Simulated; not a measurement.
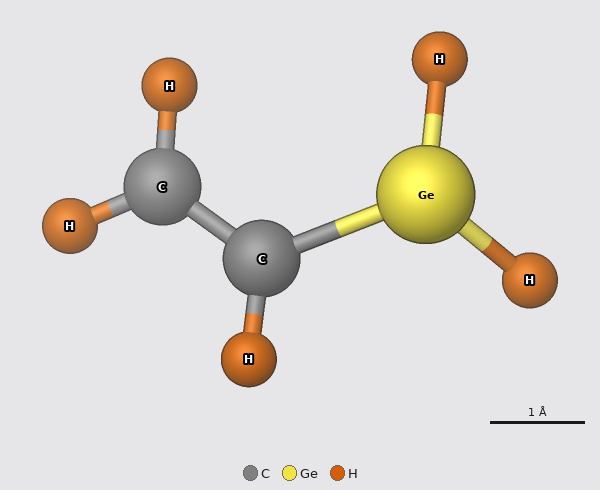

The input geometry (ball-and-stick view, seen on its broad side). Sticks mark near contacts.

**Single-point calculation, with input and output: C₂H₅Ge (charge +1)**

The run: single-point calculation of C₂H₅Ge, charge +1. Method and program: wB97X/cc-pVDZ, RKS.

The geometry is that of the parent species in another charge or spin state. The geometry comes from this level: PBE0-D4/def2-TZVP.

### The input
```yaml
crystal:
  periodic: [false, false, false]
  atoms:
    - symbol: C
      position_ang: [-0.562400, 1.104100, -0.571700]
    - symbol: C
      position_ang: [-0.575500, 0.045900, 0.240700]
    - symbol: Ge
      position_ang: [0.997800, -0.936200, 0.736800]
    - symbol: H
      position_ang: [-1.466900, 1.660800, -0.800200]
    - symbol: H
      position_ang: [0.348900, 1.453200, -1.048800]
    - symbol: H
      position_ang: [-1.514500, -0.250800, 0.702400]
    - symbol: H
      position_ang: [2.146200, -0.697600, -0.264000]
    - symbol: H
      position_ang: [0.718400, -2.436500, 0.948900]
basis:
  gaussian:
    orbitals: cc-pVDZ
total_charge: 1
hamiltonian:
  xc: {name: wB97X}
accuracy: high
output: {orbitals: {seedname: orbitals}}
```

Hardware: 1 thread of Arm Neoverse V2, 24 GiB of memory available, shared host.

Launched with:
```bash
dft run job.yaml --threads 1 --pin off --max-ram 2610MiB --events-out events.jsonl --progress --plain --runs-dir runs
```

### Log
```
Functional definition: wB97X
  name "wB97X"
  parameter omega = 0.3/bohr
  parameter cx = 0.157706
  parameter cx1 = 0.726479
  parameter cx2 = 1.04760
  parameter cx3 = -5.70635
  parameter cx4 = 13.2794
  parameter css1 = -4.33879
  parameter css2 = 18.2308
  parameter css3 = -31.7430
  parameter css4 = 17.2901
  parameter cos1 = 2.37031
  parameter cos2 = -11.3995
  parameter cos3 = 6.58405
  parameter cos4 = -3.78132
  exchange = spin_sum(e_x_unif_sr(omega)*poly(b97_u_x, 1 - cx, cx1, cx2, cx3, cx4)) + cx*exact_x_sr(omega)
      + exact_x_lr(omega)
  correlation = spin_sum(e_c_pw_same_spin*poly(b97_u_same, 1, css1, css2, css3, css4))
      + integral(e_c_pw_opposite_spin*poly(b97_u_opposite, 1, cos1, cos2, cos3, cos4))
1851 factors; integrals over basis functions are off by at most 4.5e-9 eV
344 factors; integrals over basis functions are off by at most 2.4e-9 eV
mean field evaluation 1: about -58657.0643 eV, gradient 4.7e1 eV
mean field evaluation 2: about -58655.8596 eV, gradient 5.1e1 eV
mean field evaluation 4: about -58663.5353 eV, gradient 1.3e0 eV
mean field evaluation 8: about -58663.6380 eV, gradient 9.7e-2 eV
mean field evaluation 16: about -58663.6382 eV, gradient 2.0e-4 eV
mean field -58663.63818469 eV, -2155.8489396452 hartree, gradient 8.9e-8 eV, S^2 0.000000; 0 other end points of the search recorded, 0 dependent functions left out
reference -58663.63818184 eV, -2155.8489395406 hartree; 24, 24 occupied and 56, 56 virtual orbitals, 1851 factors
Total energy: -58663.63818184 eV, -2155.8489395406 hartree
```

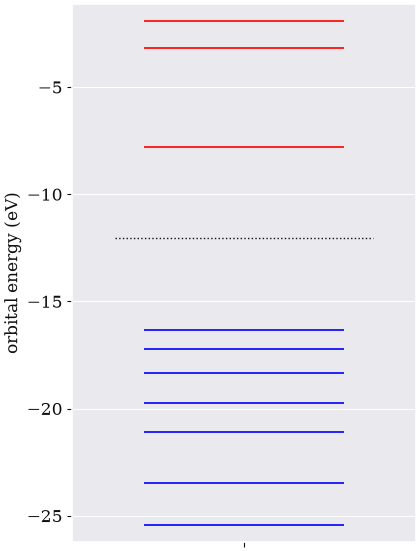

Orbital energies near the frontier; the dotted line parts filled from empty levels, and levels within 0.02 eV of each other stand side by side. Highest filled −16.33 eV, lowest empty −7.80 eV, 8.53 eV apart.

### Results in brief

```csv
quantity,value
outcome,converged
total energy,−2155.848940 hartree
basis functions,80
SCF solution under orbital rotations,stable
HOMO,−16.33 eV
LUMO,−7.80 eV
wall time,29 s
peak memory,0.44 GiB
```
